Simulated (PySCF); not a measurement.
**C3H8O2 (SMILES OCCCO): levels of theory compared**

Aim: a comparison of 6 runs (BLYP/def2-SVP, M06-L/def2-SVP, SVWN5/def2-SVP, TPSS/def2-SVP, revPBE/def2-SVP, CCSD(T)/def2-SVP) of C3H8O2. The job is set up through a Python script.

The calculation is run with PySCF 2.14.0.

## (1) Starting point

C3H8O2 has 13 atoms, charge 0, and is taken as a singlet. SMILES: `OCCCO`. The C2–C3 distance was set to 3.338 Å, away from the relaxed value. At this shape a bond of the SMILES string is far longer than usual.

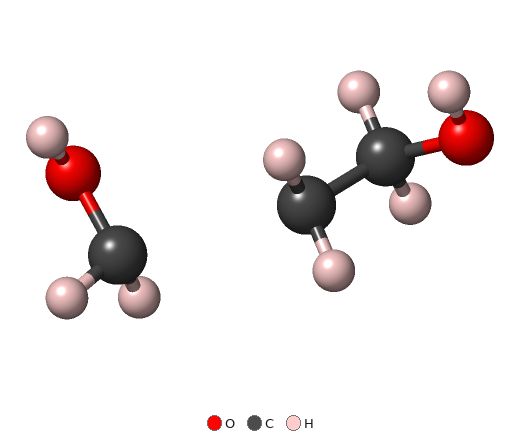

Viewed from a chosen angle; oxygen red, carbon dark grey, hydrogen pink.

## (2) The energy at BLYP/def2-SVP (run 1)

Input file run.py:

```python
from pyscf import gto, dft

mol = gto.M(
    atom='''
O     -5.131680    -1.173441     4.827413
C     -2.521968    -1.661065     5.135174
C      0.994242     0.478195     0.355306
C      0.374222    -0.780060    -2.145085
O      1.910551     0.086625    -4.150254
H     -5.383354     0.623595     4.874959
H     -1.829742    -0.878360     6.927598
H     -2.356277    -3.717069     5.268324
H      2.994989     0.173023     0.787921
H      0.736502     2.532535     0.185004
H     -1.638109    -0.543636    -2.579117
H      0.730644    -2.810873    -2.005132
H      1.530130     1.836133    -4.445921
''',
    verbose=4,
    basis='def2-svp',
    unit='bohr',
    max_memory=1860,
)

calc0 = dft.RKS(mol, xc='blyp')
calc0.grids.level = 5
calc0.conv_tol = 1e-10
calc0.kernel()
if not calc0.converged:
    calc0 = calc0.newton().run(calc0.mo_coeff, calc0.mo_occ)

e_final = calc0.e_tot
print('E(%s) = %.9f' % ('BLYP', e_final))
```

On the command line:

```sh
$ OMP_NUM_THREADS=1 python run.py
```

The program printed:

```text
PySCF version 2.14.0

[... 99 lines left out ...]
SCF not converged.
SCF energy = -269.094503855093
[... 55 lines left out ...]
converged SCF energy = -269.094503856307
E(BLYP) = -269.094503856
```

It took 99 s on 1 thread of Intel Xeon at 2.70GHz, shared host; peak memory 0.72 GiB.

## (3) The energy at M06-L/def2-SVP (run 2)

Input file run.py:

```python
from pyscf import gto, dft

mol = gto.Mole()
mol.atom = '''
O       -2.715568      -0.620958       2.554557
C       -1.334568      -0.878998       2.717417
C        0.526130       0.253050       0.188020
C        0.198030      -0.412790      -1.135130
O        1.011020       0.045840      -2.196220
H       -2.848748       0.329992       2.579717
H       -0.968258      -0.464808       3.665927
H       -1.246888      -1.966988       2.787877
H        1.584880       0.091560       0.416950
H        0.389740       1.340160       0.097900
H       -0.866850      -0.287680      -1.364810
H        0.386640      -1.487450      -1.061070
H        0.809710       0.971640      -2.352680
'''
mol.max_memory = 1860
mol.basis = 'def2-svp'
mol.verbose = 4
mol.spin = 0
mol.build()

calc0 = dft.RKS(mol, xc='m06-l')
calc0.conv_tol = 1e-10
calc0.grids.level = 5
calc0.kernel()
if not calc0.converged:
    calc0 = calc0.newton().run(calc0.mo_coeff, calc0.mo_occ)

energy = calc0.e_tot
print('Final energy', energy)
```

On the command line:

```sh
$ OMP_NUM_THREADS=1 python run.py
```

The program printed:

```text
PySCF version 2.14.0

[... 101 lines left out ...]
converged SCF energy = -269.142713808351
Final energy -269.1427138083507
```

Run time: 2.1 min. Hardware: 1 thread of Intel Xeon at 2.70GHz, shared host; peak memory 0.65 GiB.

Runs 3 to 4 aren't shown in full; the table further down has their settings and results.

## (4) A single-point energy at revPBE/def2-SVP (run 5)

Input file calc.py:

```python
from pyscf import gto, dft

system = gto.M(
    atom='''
O     -5.131680    -1.173441     4.827413
C     -2.521968    -1.661065     5.135174
C      0.994242     0.478195     0.355306
C      0.374222    -0.780060    -2.145085
O      1.910551     0.086625    -4.150254
H     -5.383354     0.623595     4.874959
H     -1.829742    -0.878360     6.927598
H     -2.356277    -3.717069     5.268324
H      2.994989     0.173023     0.787921
H      0.736502     2.532535     0.185004
H     -1.638109    -0.543636    -2.579117
H      0.730644    -2.810873    -2.005132
H      1.530130     1.836133    -4.445921
''',
    unit='bohr',
    basis='def2-svp',
    max_memory=1860,
    charge=0,
    verbose=3,
    spin=0,
)

mf = dft.RKS(system, xc='revpbe')
mf.grids.level = 5
mf.conv_tol = 1e-10
mf.kernel()
if not mf.converged:
    mf = mf.newton().run(mf.mo_coeff, mf.mo_occ)

etot = mf.e_tot
print('Final energy', etot)
```

On the command line:

```sh
$ OMP_NUM_THREADS=1 python calc.py
```

The program printed:

```text
converged SCF energy = -269.112512863182
Final energy -269.11251286318225
```

Wall time 83 s (1 thread of Intel Xeon at 2.70GHz, shared host); peak memory 0.59 GiB.

## (5) The energy at CCSD(T)/def2-SVP (run 6)

Input file input.py:

```python
from pyscf import gto, scf, cc

mol = gto.M(
    atom=[
    ('O', (-2.715568, -0.620958, 2.554557)),
    ('C', (-1.334568, -0.878998, 2.717417)),
    ('C', (0.526130, 0.253050, 0.188020)),
    ('C', (0.198030, -0.412790, -1.135130)),
    ('O', (1.011020, 0.045840, -2.196220)),
    ('H', (-2.848748, 0.329992, 2.579717)),
    ('H', (-0.968258, -0.464808, 3.665927)),
    ('H', (-1.246888, -1.966988, 2.787877)),
    ('H', (1.584880, 0.091560, 0.416950)),
    ('H', (0.389740, 1.340160, 0.097900)),
    ('H', (-0.866850, -0.287680, -1.364810)),
    ('H', (0.386640, -1.487450, -1.061070)),
    ('H', (0.809710, 0.971640, -2.352680)),
],
    max_memory=1860,
    verbose=3,
    charge=0,
    spin=0,
    basis='def2-svp',
)

hf = scf.RHF(mol)
hf.conv_tol = 1e-10
hf.kernel()
if not hf.converged:
    hf = hf.newton().run(hf.mo_coeff, hf.mo_occ)

mycc = cc.CCSD(hf, frozen=5)
mycc.kernel()
e_t = mycc.ccsd_t()
e_tot = mycc.e_tot + e_t
print('E = %.10f Eh' % e_tot)
```

On the command line:

```sh
$ OMP_NUM_THREADS=1 python input.py
```

The program printed:

```text
converged SCF energy = -267.522333504846
E(CCSD) = -268.4307115137927  E_corr = -0.9083780089466235
CCSD(T) correction = -0.0468308914512689
E = -268.4775424052 Eh
```

Run time: 2.5 min. Hardware: 1 thread of Intel Xeon at 2.70GHz, shared host; peak memory 1 GiB.

## (6) All runs side by side

```tsv
run	level	integration grid	frozen core orbitals	energy (Eh)	dipole moment (D) of the reference	HOMO energy (eV)	LUMO energy (eV)	wall time
1	BLYP/def2-SVP	5	–	-269.094504	2.76	-4.45	-3.37	99 s
2	M06-L/def2-SVP	5	–	-269.142714	2.81	-4.83	-3.65	2.1 min
3	SVWN5/def2-SVP	5	–	-266.980093	2.93	-4.75	-3.65	40 s
4	TPSS/def2-SVP	5	–	-269.228439	2.78	-4.65	-3.49	2.1 min
5	revPBE/def2-SVP	5	–	-269.112513	2.78	-4.56	-3.47	83 s
6	CCSD(T)/def2-SVP	–	5	-268.477542	3.10	-7.04	-0.04	2.5 min
```

## (7) What came out

| quantity | value |
| --- | --- |
| run 6: total energy | -268.47754 Eh |
| run 6: dipole moment (Hartree–Fock density) | 3.10 D |
| run 6: HOMO energy (Hartree–Fock orbitals) | -7.04 eV |
| run 6: LUMO energy (Hartree–Fock orbitals) | -0.04 eV |
| run 6: HOMO–LUMO gap (Hartree–Fock orbitals) | 7.00 eV |
| run 6: correlation energy (5 core orbitals frozen) | -955.2 mEh |
| run 6: (T) correction | -46.83 mEh |
| run 6: T1 diagnostic | 0.020 |

In words: Over runs 1, 2, 3, 4, 5 the dipole moment (its size) runs from 2.76 D (BLYP/def2-SVP) to 2.93 D (SVWN5/def2-SVP). Over runs 1, 2, 3, 4, 5 the HOMO–LUMO gap runs from 1.08 eV (BLYP/def2-SVP) to 1.19 eV (M06-L/def2-SVP). Totals of different functionals can't be ranked against each other. In runs 1, 2, 3, 4, 5, 6 a closed-shell determinant meets a far-stretched bond, which it describes badly. All runs together took 10 min, the longest 2.5 min.
